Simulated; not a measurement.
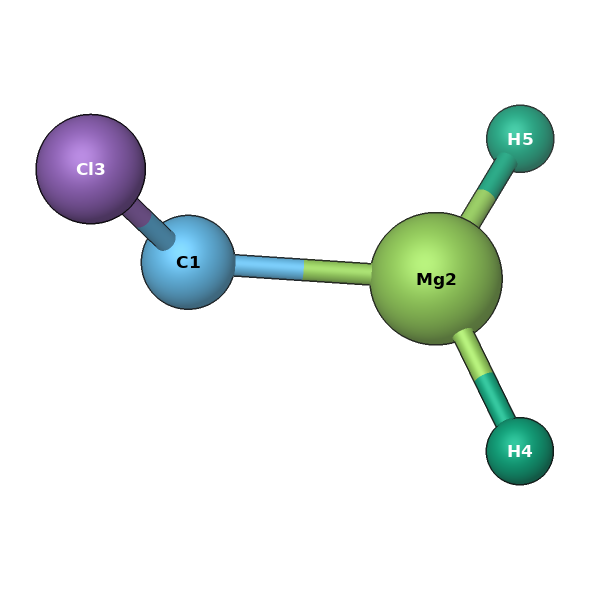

Atoms carry their numbers in the input. The species has charge −1 and is a spin singlet. The computed structure is the end point of a PBE-D4/def2-SVPD optimisation. No frequency run is at hand to confirm it as a minimum.

Give these bond angles: Mg2–C1–Cl3, C1–Mg2–H4, H4–Mg2–H5.

```csv
angle,degrees
Mg2–C1–Cl3,126.1
C1–Mg2–H4,115.1
H4–Mg2–H5,128.4
```

Time and hardware: the run behind this (5 atoms in its input) took 15 s of wall time on 2 threads of Arm Neoverse V2. The host was shared with other jobs. The program was a development build.
